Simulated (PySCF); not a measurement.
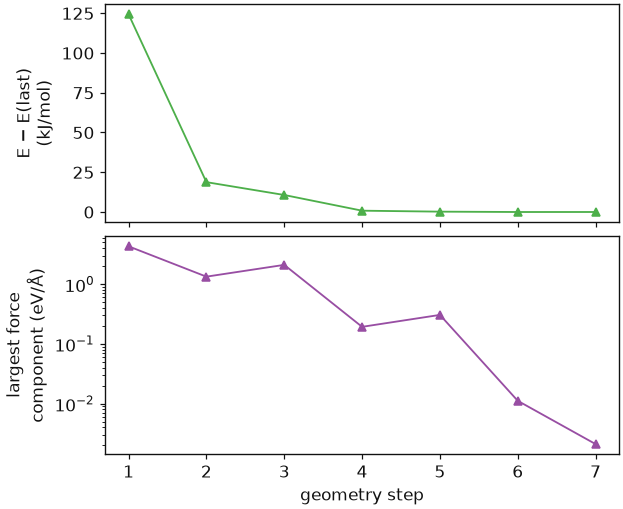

History of a geometry optimisation. CmF$_{2}$ molecule (charge +1), multiplicity 8; PySCF, UKS-based PBE, Cm Stuttgart RSC 1997 with ECP60, F def2-SVP; non-relativistic Hamiltonian with scalar-relativistic core potentials; density fitting. The start has point group C2v, which is kept. A held symmetry can leave a saddle point.

The optimisation met its thresholds at geometry 7, counting the start as the first. The energy fell by about 120 kJ/mol from the first step to the last. The largest force component goes from about 4.3 eV/Å at the start to 2.1 × 10⁻³ eV/Å at the end.

Run time: the PySCF run behind this (3 atoms in its input) took 24 s (wall time) on 4 threads (processor not recorded).
